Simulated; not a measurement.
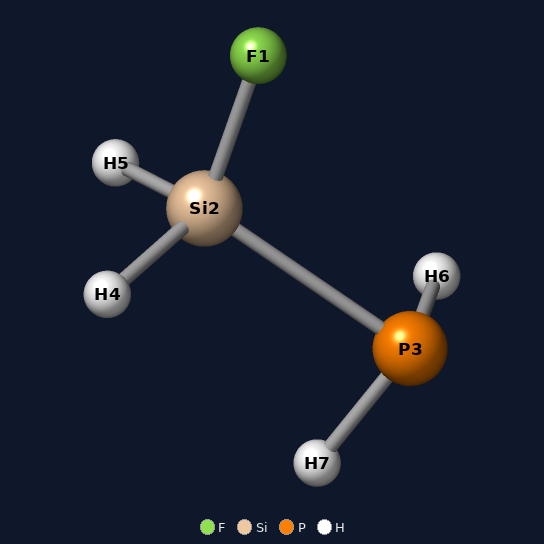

Sticks follow a distance rule. Harmonic vibrations computed with RKS PBE0-D4/def2-TZVP at a stationary point of the same level.

**Is this a minimum or a saddle point?**

A minimum: no imaginary frequency, and the lowest mode lies at 125 cm⁻¹.

**How many vibrational modes are there, and where do they lie?**

15 modes: 125, 199, 447, 469, 652, 717, 759, 861, 905, 955, 1086, 2229, 2239, 2397, 2414 cm⁻¹.

Run time: the PBE0-D4/def2-TZVP vibrational analysis behind this (7 atoms in its input) needed 61 s on 2 threads of Arm Neoverse V1. The host was shared with other jobs. The program was a development build.
